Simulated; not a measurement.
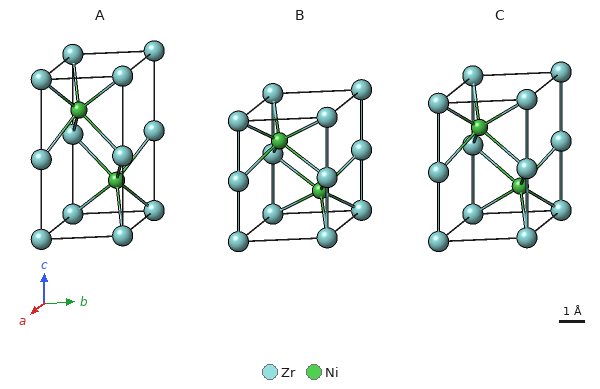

3 geometries from one relaxation of solid ZrNi (built on the nickel arsenide_194 type) (coarse preliminary run), in shuffled order. Style: ball-and-stick. Shown: the cell of the calculation, slightly off an axis.

Case: nickel arsenide type (P6_3/mmc, No. 194).

Method: DFT PBE, scalar-relativistic, plane waves, PAW. Settings: plane-wave cutoff 420 eV; k-point mesh 6 × 6 × 4; occupations gaussian; smearing width 0.1 eV; no spin polarisation; cell and atoms relaxed; force threshold 0.04 eV/Å; at most 70 steps.

### Order the frames from highest to lowest energy.

B, C, A. They are steps 0, 3, 10, at +2.031 eV per cell of the calculation, +0.602 eV per cell of the calculation relative to the last. The atoms keep their places relative to the cell (all moves are under 0.005 Å). The drawn cell changes as follows: a = b 3.726 → 3.417 Å (−8.3 %), c 5.323 → 7.053 Å (+32.5 %); the volume changes by +11.4 %. Some distances before and after: Zr–Zr 2.662 → 3.527 Å, Zr–Zr 3.726 → 3.417 Å, Ni–Zr 2.530 → 2.646 Å. Bonds break: Zr–Zr (2.66 → 3.53 Å). Bond angles that change, for instance: Zr–Ni–Zr 63.5° → 83.6°, Zr–Ni–Zr 94.9° → 80.4°, Ni–Zr–Ni 85.1° → 99.6°. The space group stays P6_3/mmc (No. 194). The energy falls by 2.031 eV per cell of the calculation in 8 accepted moves (10 points after the start). All forces vanish by symmetry, so only the cell relaxes. Pressure: 23.69 GPa at the start and 0.05 GPa at the end. The SCF was repeated twice at an unchanged geometry on a basis and grid sized afresh for the cell, which shifted the energy by 0.153 eV per cell of the calculation at most. Cost: 19 s on 1 thread of Intel(R) Xeon(R) 6975P-C (Granite Rapids), on a shared host, peak memory 0.44 GiB.
